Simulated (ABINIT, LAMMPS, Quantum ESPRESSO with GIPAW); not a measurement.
# Melt-quench, DFT and GIPAW on a model amorphous fluorine-bearing silicon nitride

Aim: build a small model, relax it by DFT, and compute the NMR parameters of every atom, sorted by its surroundings. The system is an amorphous fluorine-bearing silicon nitride of 40 atoms, Si16F4N20.

**1. A classical quench**

A disordered network takes many picoseconds of dynamics to form, which is cheap only with a classical potential.

5 Si3N4 and 1 SiF4 are placed at random in a cube, melted at 3000 K and cooled at 10 K/ps under a pair potential with partial charges, then annealed from 600 K and put through a short minimisation. The parameters are a working set for making starting structures, not a validated force field for this composition.

glass.data reads:

```
glass

40 atoms
3 atom types

0 7.6631 xlo xhi
0 7.6631 ylo yhi
0 7.6631 zlo zhi

Masses

1 28.085 # Si
2 18.998 # F
3 14.007 # N

Atoms # charge

1 1 2.4000 6.7364 0.3442 2.3299
2 1 2.4000 0.6228 6.7702 5.5660
3 1 2.4000 6.4159 4.9997 2.0858
4 1 2.4000 7.1935 3.1340 7.2934
5 1 2.4000 3.7624 4.5947 5.9603
6 1 2.4000 5.8292 3.2162 0.9634
7 1 2.4000 3.3767 1.5595 3.1602
8 1 2.4000 1.9428 3.6976 2.4513
9 1 2.4000 4.4463 1.1787 0.5387
10 1 2.4000 3.4951 1.5820 6.3082
11 1 2.4000 4.2468 6.7253 2.6611
12 1 2.4000 0.3973 3.8219 3.9671
13 1 2.4000 5.7679 7.5424 7.4511
14 1 2.4000 2.0530 1.4403 0.9253
15 1 2.4000 7.5144 0.8905 7.1180
16 1 2.4000 0.6509 7.0949 1.3836
17 2 -0.6000 5.8339 4.0906 6.2701
18 2 -0.6000 4.3379 4.2386 3.3878
19 2 -0.6000 1.5573 1.6030 3.6312
20 2 -0.6000 6.7839 5.9111 4.2299
21 3 -1.8000 6.1069 0.1182 4.7111
22 3 -1.8000 4.5882 6.4611 4.7138
23 3 -1.8000 7.0439 2.2620 4.1583
24 3 -1.8000 2.2769 5.6899 4.9697
[... 13 lines left out ...]
38 3 -1.8000 0.1766 1.8187 1.7848
39 3 -1.8000 5.2033 1.7023 6.6897
40 3 -1.8000 6.1232 3.8139 3.7356
```

in.glass reads:

```
units metal
atom_style charge
boundary p p p
read_data glass.data
pair_style hybrid/overlay coul/dsf 0.25 8.0 pedone 5.5
pair_coeff * * coul/dsf
pair_coeff 1 1 pedone 0 1 1 20 # Si-Si
pair_coeff 1 2 pedone 0.272443 2.0067 2.02 1 # Si-F
pair_coeff 1 3 pedone 0.44272 2.0067 2.2 1 # Si-N
pair_coeff 2 2 pedone 0.042395 1.379316 3.404836 22 # F-F
pair_coeff 2 3 pedone 0.042395 1.379316 3.650546 22 # F-N
pair_coeff 3 3 pedone 0.042395 1.379316 3.913987 22 # N-N
neigh_modify every 1 delay 0 check yes one 4000
minimize 1e-6 1e-6 300 3000
reset_timestep 0
timestep 0.001
velocity all create 3000 5284 mom yes rot yes
thermo_style custom step temp pe press vol density
thermo 5000
fix 1 all nvt temp 3000 3000 0.1
run 20000
unfix 1
timestep 0.002
thermo 11250
dump 1 all custom 27000 quench.dump id type xs ys zs
dump_modify 1 sort id
fix 2 all nvt temp 3000 300 0.1
run 135000
unfix 2
undump 1
thermo 2500
fix 3 all npt temp 600 300 0.1 iso 1.0 1.0 1.0
run 15000
unfix 3
fix 4 all box/relax iso 0.0
minimize 1e-10 1e-8 2000 20000
write_dump all custom final.dump id type xs ys zs modify sort id
```

Command:

```sh
lmp -in in.glass -log none -nocite
```

Log:

```text
LAMMPS
  orthogonal box = (0 0 0) to (7.6631 7.6631 7.6631)
  40 atoms
   Step          Temp          E_pair         E_mol          TotEng         Press
         0   0             -412.04937      0             -412.04937      806215.59
        99   0             -953.72431      0             -953.72431      38679.281
Minimization stats:
  Stopping criterion = linesearch alpha is zero
  Energy initial, next-to-last, final =
     -412.049369484919  -953.724305149894  -953.724305149894
   Step          Temp          PotEng         Press          Volume        Density
         0   3000          -953.72431      74576.113      450.001        2.9723285
      5000   2565.9827     -939.62646     -946.72802      450.001        2.9723285
     10000   3224.1948     -945.91959      50040.9        450.001        2.9723285
     15000   3218.1531     -947.12403      47453.653      450.001        2.9723285
     20000   3945.0765     -942.66952      108120.39      450.001        2.9723285
   Step          Temp          PotEng         Press          Volume        Density
     20000   3945.0765     -942.66952      108120.39      450.001        2.9723285
     22500   2998.5603     -943.65937      66026.144      450.001        2.9723285
     33750   1827.8164     -946.17322      100989.58      450.001        2.9723285
     45000   2309.2356     -943.90651      84915.569      450.001        2.9723285
     56250   2355.6332     -945.83288      133922.98      450.001        2.9723285
     67500   1868.202      -949.34052      43749.292      450.001        2.9723285
     78750   1781.7359     -951.60293      28028.006      450.001        2.9723285
     90000   1787.8582     -947.63977      40152.99       450.001        2.9723285
    101250   1552.8908     -953.16943      81252.629      450.001        2.9723285
    112500   1243.9307     -954.1544       4436.3359      450.001        2.9723285
    123750   996.8362      -954.90062      16753.647      450.001        2.9723285
    135000   620.82987     -956.29191      28902.249      450.001        2.9723285
    146250   460.13709     -958.02006      5584.1983      450.001        2.9723285
    155000   298.3049      -958.49489     -4763.0338      450.001        2.9723285
   Step          Temp          PotEng         Press          Volume        Density
    155000   298.3049      -958.49489     -4763.0338      450.001        2.9723285
    157500   420.24615     -957.95662     -16264.483      457.23846      2.9252807
    160000   540.66284     -957.86528     -15727.997      455.85278      2.9341728
    162500   480.59473     -957.78554     -12161.743      455.20152      2.9383707
    165000   466.33172     -958.39712     -31793.588      456.39638      2.930678
    167500   333.87319     -958.59088     -1348.2041      452.62029      2.9551278
    170000   321.36382     -958.56353      15653.519      449.02378      2.9787973
WARNING: Energy due to 1 extra global DOFs will be included in minimizer energies
   Step          Temp          PotEng         Press          Volume        Density
    170000   321.36382     -958.56353      15653.519      449.02378      2.9787973
    170011   321.36382     -958.56701      14218.034      449.22057      2.9774923
Minimization stats:
  Stopping criterion = energy tolerance
  Energy initial, next-to-last, final =
     -958.563527009783  -958.567005475742  -958.567005513338
```

**2. DFT relaxation**

NMR parameters follow bond lengths and angles closely, so the start is relaxed by DFT first. Cell and atoms are free.

This step: DFT, PBE, plane-wave PAW (pslibrary 1.0.0 recipes), relaxation (Quantum ESPRESSO with GIPAW 8.0dev (patched build)).

relax.in reads:

```
&control
  calculation = 'vc-relax'
  prefix = 'x'
  outdir = './tmp/'
  pseudo_dir = './'
  nstep = 90
  forc_conv_thr = 0.00233372
  etot_conv_thr = 2.0d-04
/
&system
  ibrav = 0
  nat = 40
  ntyp = 3
  ecutwfc = 50
  ecutrho = 340
  nbnd = 96
  nosym = .true.
/
&electrons
  conv_thr = 1.0d-06
  mixing_beta = 0.6
  electron_maxstep = 100
/
&ions
/
&cell
  press_conv_thr = 3
/
ATOMIC_SPECIES
  Si 28.085 Si.pbe-n-kjpaw_psl.1.0.0-gipaw.UPF
  F 18.998 F.pbe-n-kjpaw_psl.1.0.0-gipaw.UPF
  N 14.007 N.pbe-n-kjpaw_psl.1.0.0-gipaw.UPF
CELL_PARAMETERS angstrom
  7.65866746 0.00000000 0.00000000
  0.00000000 7.65866746 0.00000000
  0.00000000 0.00000000 7.65866746
ATOMIC_POSITIONS crystal
  Si 0.03765400 0.79429600 0.29566500
  Si 0.16118400 0.80165000 0.89985600
  Si 0.53838500 0.68521200 0.86888000
  Si 0.80282100 0.41116900 0.04602400
  Si 0.35460700 0.71590900 0.54919300
  Si 0.95686700 0.16694200 0.40462800
  Si 0.50338800 0.11596800 0.05529400
  Si 0.79373700 0.85716500 0.95585000
  Si 0.68830400 0.88430300 0.33464400
  Si 0.25395000 0.61273100 0.16272800
  Si 0.60937400 0.99428800 0.61583700
  Si 0.77212300 0.50055800 0.41806200
  Si 0.98176400 0.36625400 0.72420700
  Si 0.07315400 0.12794300 0.02714400
  Si 0.56407700 0.35093500 0.72095700
  Si 0.25590000 0.09024600 0.70032200
  F 0.26791700 0.41031200 0.14462100
  F 0.43509600 0.15776500 0.25732700
  F 0.06985200 0.56937100 0.72859200
  F 0.56451200 0.49941100 0.33548500
  N 0.78702300 0.04361600 0.48743000
  N 0.52549300 0.84561800 0.46578900
  N 0.09615300 0.21971200 0.59133600
  N 0.24693000 0.86049500 0.69351100
  N 0.36755100 0.71570000 0.00708200
  N 0.06383600 0.70148400 0.08817800
  N 0.21995400 0.67982000 0.38206500
  N 0.66580700 0.95909800 0.12592100
  N 0.46466600 0.16760600 0.64795200
  N 0.45038200 0.55870100 0.70030600
  N 0.97838300 0.95353100 0.89729600
  N 0.28910400 0.09418000 0.95314400
  N 0.99126300 0.31820500 0.94377400
  N 0.84066300 0.71347300 0.36253900
  N 0.61815900 0.28504300 0.95074700
  N 0.63744700 0.87335500 0.78783600
  N 0.73327800 0.61048300 0.97899600
  N 0.05171700 0.03336200 0.24760200
  N 0.76933700 0.40917600 0.63051700
  N 0.86593500 0.35898400 0.28259300
K_POINTS crystal
  1
  0.25 0.25 0.25 1
```

Command:

```sh
mpirun -np 8 pw.x -in relax.in > relax.out
```

Log:

```text
WARNING: with nosym the typed k points are used as they stand, and they do not fill a uniform mesh. If they are an irreducible set, use K_POINTS automatic, or type the whole mesh

     bravais-lattice index     =            0
     lattice parameter (alat)  =      14.4728  a.u.
     unit-cell volume          =    3031.4907 (a.u.)^3
     number of atoms/cell      =           40
     number of atomic types    =            3
     number of electrons       =       192.00
     number of Kohn-Sham states=           96
     kinetic-energy cutoff     =      50.0000  Ry
     charge density cutoff     =     340.0000  Ry
     scf convergence threshold =      1.0E-06
     mixing beta               =       0.6000
     number of iterations used =            8  plain     mixing
     energy convergence thresh.=      2.0E-04
     force convergence thresh. =      2.3E-03
     press convergence thresh. =      3.0E+00
     Exchange-correlation= SLA-PW-PBX-PBC
                           (   1   4   3   4   0   0   0)
     nstep                     =           90

     celldm(1)=  14.472784  celldm(2)=   0.000000  celldm(3)=   0.000000
     celldm(4)=   0.000000  celldm(5)=   0.000000  celldm(6)=   0.000000

     crystal axes: (cart. coord. in units of alat)
               a(1) = (   1.000000   0.000000   0.000000 )
               a(2) = (   0.000000   1.000000   0.000000 )
               a(3) = (   0.000000   0.000000   1.000000 )

     reciprocal axes: (cart. coord. in units 2 pi/alat)
               b(1) = (  1.000000  0.000000  0.000000 )
               b(2) = (  0.000000  1.000000  0.000000 )
               b(3) = (  0.000000  0.000000  1.000000 )
[...]
atomic species   valence    mass     pseudopotential
     Si                4.00    28.08500     Si( 1.00)
     F                 7.00    18.99800     F ( 1.00)
     N                 5.00    14.00700     N ( 1.00)

     No symmetry found

   Cartesian axes

     site n.     atom                  positions (alat units)
         1        Si     tau(   1) = (   0.0376540   0.7942960   0.2956650  )
         2        Si     tau(   2) = (   0.1611840   0.8016500   0.8998560  )
         3        Si     tau(   3) = (   0.5383850   0.6852120   0.8688800  )
         4        Si     tau(   4) = (   0.8028210   0.4111690   0.0460240  )
         5        Si     tau(   5) = (   0.3546070   0.7159090   0.5491930  )
         6        Si     tau(   6) = (   0.9568670   0.1669420   0.4046280  )
[...]
14        Si     tau(  14) = (   0.0731540   0.1279430   0.0271440  )
        15        Si     tau(  15) = (   0.5640770   0.3509350   0.7209570  )
        16        Si     tau(  16) = (   0.2559000   0.0902460   0.7003220  )
        17        F      tau(  17) = (   0.2679170   0.4103120   0.1446210  )
        18        F      tau(  18) = (   0.4350960   0.1577650   0.2573270  )
        19        F      tau(  19) = (   0.0698520   0.5693710   0.7285920  )
        20        F      tau(  20) = (   0.5645120   0.4994110   0.3354850  )
        21        N      tau(  21) = (   0.7870230   0.0436160   0.4874300  )
        22        N      tau(  22) = (   0.5254930   0.8456180   0.4657890  )
        23        N      tau(  23) = (   0.0961530   0.2197120   0.5913360  )
        24        N      tau(  24) = (   0.2469300   0.8604950   0.6935110  )
        25        N      tau(  25) = (   0.3675510   0.7157000   0.0070820  )
        26        N      tau(  26) = (   0.0638360   0.7014840   0.0881780  )
[...]
38        N      tau(  38) = (   0.0517170   0.0333620   0.2476020  )
        39        N      tau(  39) = (   0.7693370   0.4091760   0.6305170  )
        40        N      tau(  40) = (   0.8659350   0.3589840   0.2825930  )

     number of k points=     1
                       cart. coord. in units 2pi/alat
[...]
Dense  grid:   320653 G-vectors     FFT dimensions: (  90,  90,  90)

     Smooth grid:   144805 G-vectors     FFT dimensions: (  72,  72,  72)

     Check: negative core charge=   -0.000004

     Initial potential from superposition of free atoms

     starting charge     191.9909, renormalised to     192.0000
     Starting wfcs are  160 randomized atomic wfcs

     Self-consistent Calculation
[...]
End of self-consistent calculation
     [one-electron energies left out]
[...]
total all-electron energy =    -12273.000806 Ry
[...]
The total energy is the sum of the following terms:
[...]
one-center paw contrib.   =    -773.06898760 Ry

     convergence has been achieved in  10 iterations

     Forces acting on atoms (cartesian axes, Ry/au):
[...]
Total force =     0.437758     Total SCF correction =     0.001412

     Computing stress (Cartesian axis) and pressure

          total   stress  (Ry/bohr**3)                   (kbar)     P=      -24.35
  -0.00004059   0.00002869  -0.00044438           -5.97        4.22      -65.37
   0.00002869  -0.00025888   0.00057115            4.22      -38.08       84.02
  -0.00044438   0.00057115  -0.00019718          -65.37       84.02      -29.01

     Rough estimate of the error that the scf leaves in this stress (largest component):     0.01 kbar

     BFGS Geometry Optimization
     Energy error            =      2.8E-01 Ry
     Gradient error          =      1.3E-01 Ry/Bohr
     Cell gradient error     =      8.4E+01 kbar

     number of scf cycles    =   1
     number of bfgs steps    =   0

     enthalpy           new  =   -1551.8402291465 Ry

     new trust radius        =       0.2064835089 bohr
     new conv_thr            =       0.0000010000 Ry

     new unit-cell volume =   2992.99139 a.u.^3 (   443.51556 Ang^3 )
     density =      3.01579 g/cm^3

CELL_PARAMETERS (angstrom)
   7.650895721   0.005493640  -0.085083990
   0.005493640   7.609101515   0.109356269
  -0.085083990   0.109356269   7.620913613

ATOMIC_POSITIONS (crystal)
[...]
XML data file
     NEW-OLD atomic charge density approx. for the potential
     NEW k-points:
   0.2528618   0.2478457   0.2505051   2.0000000
     New effective cutoffs (rho, wfc):  355.94   52.26

     Check: negative core charge=   -0.000004

     Self-consistent Calculation

     [... 133 further iterations ...]
[...]
End of self-consistent calculation
     [one-electron energies left out]
[...]
total all-electron energy =    -12273.309615 Ry
[...]
The total energy is the sum of the following terms:
[...]
one-center paw contrib.   =    -773.09167159 Ry

     convergence has been achieved in  12 iterations

     Forces acting on atoms (cartesian axes, Ry/au):
[...]
Total force =     0.006925     Total SCF correction =     0.000189

     Computing stress (Cartesian axis) and pressure

          total   stress  (Ry/bohr**3)                   (kbar)     P=        0.39
  -0.00000034  -0.00000125   0.00000313           -0.05       -0.18        0.46
  -0.00000125   0.00000382  -0.00000049           -0.18        0.56       -0.07
   0.00000313  -0.00000049   0.00000445            0.46       -0.07        0.66

     Rough estimate of the error that the scf leaves in this stress (largest component):     0.03 kbar

     XML data file, charge density, pseudopotentials, collected wavefunctions

   JOB DONE.
```

Wall time 18 min (8 MPI ranks of Arm Neoverse N1, shared host); peak memory 2.1 GiB; 2.4 h of CPU time.

Step by step:

```tsv
step	energy less that of the first step (eV)	largest force (eV/Å)	volume (Å³)
1	0.0000	3.7736	449.22
2	-2.0929	2.3264	443.52
3	-2.9444	1.3588	441.18
4	-3.4147	0.8706	442.86
5	-3.6402	0.6538	444.09
6	-3.7821	0.6370	444.76
7	-3.8915	0.5570	445.01
8	-3.9530	0.5304	444.61
9	-4.0004	0.3994	444.45
10	-4.0435	0.3239	444.35
11	-4.0806	0.3113	444.64
12	-4.1120	0.3374	445.08
13	-4.1380	0.2429	445.48
14	-4.1599	0.2746	445.80
15	-4.1775	0.1776	445.81
16	-4.1894	0.1900	445.77
17	-4.1969	0.1209	445.67
18	-4.2013	0.1007	445.75
19	-4.2040	0.0834	445.86
20	-4.2058	0.0660	446.01
21	-4.2070	0.0509	446.10
22	-4.2016	0.0510	446.10
```

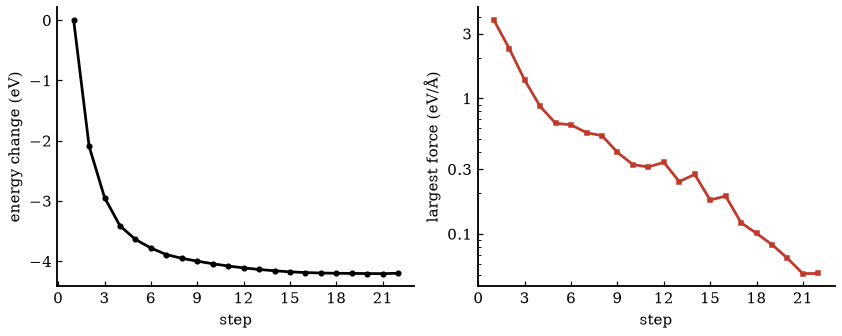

Energy and largest force along the relaxation.

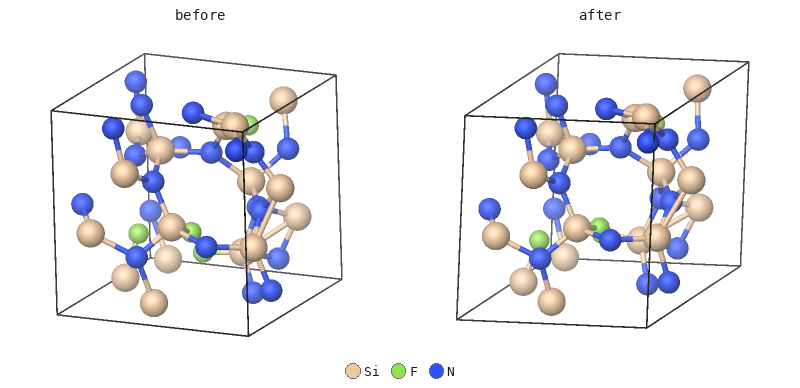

Before and after, at one scale. Bonds to atoms that aren't drawn are left out.

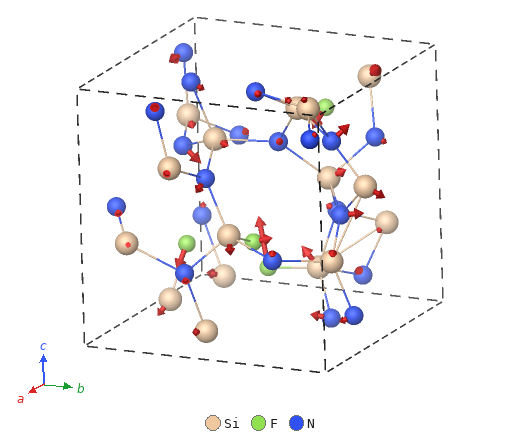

Displacements in the relaxation, exaggerated, measured against the changing cell; the longest in the cell stands for 0.55 Å. Bonds to atoms that aren't drawn are left out.

```tsv
cell as run	before	after	change
a (Å)	7.659	7.693	+0.5 %
b (Å)	7.659	7.625	-0.4 %
c (Å)	7.659	7.675	+0.2 %
α (°)	90.00	82.70	-8.1 %
β (°)	90.00	92.64	+2.9 %
γ (°)	90.00	90.25	+0.3 %
volume (Å³/atom)	11.23	11.15	-0.7 %
```

The atoms that moved most (Å, as changes of fractional coordinates times the final cell):

```tsv
atom	dx	dy	dz	length
F17	-0.120	-0.156	0.514	0.550
Si2	0.167	0.172	0.144	0.280
F18	0.157	-0.034	-0.214	0.268
F19	0.002	-0.143	-0.220	0.262
Si10	0.059	-0.116	0.185	0.226
N29	-0.004	0.166	-0.141	0.218
N36	-0.130	0.112	0.127	0.214
N22	-0.104	0.167	0.007	0.197
```

Final coordinates:

```cif
data_structure
_symmetry_space_group_name_H-M 'P 1'
_symmetry_Int_Tables_number 1
_cell_length_a 7.6934
_cell_length_b 7.6247
_cell_length_c 7.6751
_cell_angle_alpha 82.697
_cell_angle_beta 92.637
_cell_angle_gamma 90.247
_cell_volume 446.10
loop_
_atom_site_label
_atom_site_type_symbol
_atom_site_fract_x
_atom_site_fract_y
_atom_site_fract_z
_atom_site_occupancy
Si1 Si 0.04411 0.79147 0.29152 1
Si2 Si 0.18329 0.82317 0.91778 1
Si3 Si 0.53739 0.67465 0.87584 1
Si4 Si 0.80145 0.39944 0.04421 1
Si5 Si 0.35411 0.73295 0.55756 1
Si6 Si 0.95289 0.16574 0.40276 1
Si7 Si 0.51062 0.10769 0.04221 1
Si8 Si 0.78856 0.85087 0.96166 1
Si9 Si 0.69425 0.88796 0.34527 1
Si10 Si 0.26221 0.59586 0.18814 1
Si11 Si 0.60088 0.01160 0.60294 1
Si12 Si 0.76956 0.50200 0.39900 1
Si13 Si 0.97515 0.36054 0.71689 1
Si14 Si 0.06992 0.10899 0.02870 1
Si15 Si 0.56840 0.36527 0.71700 1
Si16 Si 0.26463 0.09880 0.69257 1
F17 F 0.25381 0.38548 0.21298 1
F18 F 0.45483 0.15511 0.22995 1
F19 F 0.06938 0.55241 0.70093 1
F20 F 0.56227 0.52063 0.34025 1
N21 N 0.77992 0.04331 0.47706 1
N22 N 0.51199 0.86759 0.46493 1
N23 N 0.08460 0.22230 0.59220 1
N24 N 0.24602 0.86921 0.68932 1
N25 N 0.37128 0.69306 0.01159 1
N26 N 0.07520 0.70120 0.09747 1
N27 N 0.22625 0.67415 0.38791 1
N28 N 0.67072 0.94841 0.12128 1
N29 N 0.46373 0.19075 0.62808 1
N30 N 0.45799 0.56366 0.70285 1
N31 N 0.97942 0.95731 0.90101 1
N32 N 0.28535 0.07573 0.94082 1
N33 N 0.97649 0.31046 0.94475 1
N34 N 0.84572 0.71555 0.37201 1
N35 N 0.61370 0.29556 0.94314 1
N36 N 0.62096 0.88710 0.80322 1
N37 N 0.74146 0.61717 0.97945 1
N38 N 0.04846 0.03246 0.25666 1
N39 N 0.77039 0.40036 0.61620 1
N40 N 0.86038 0.35808 0.27182 1
```

The last row is the closing SCF, with the plane waves laid anew for the final cell, so its energy isn't on the footing of the rows before.

(Continued in part 2 of 3.)

[Banner, clock, file and message-heading lines were taken out of the pw.x and gipaw.x logs.]

[Logs are printed without paths, hosts, clocks, repeated set-up lines and the standing remarks that a program may print on its own settings, such as how far it seeks lower states.]

[Hosts, paths, dates, database ids (printed as entryN), source tags and the programs' standing remarks are cut or masked in the printed files.]

[Where a shifted k mesh is named, it is that of the shielding runs; field gradients and relaxations by the unnamed code can have run on the unshifted mesh.]
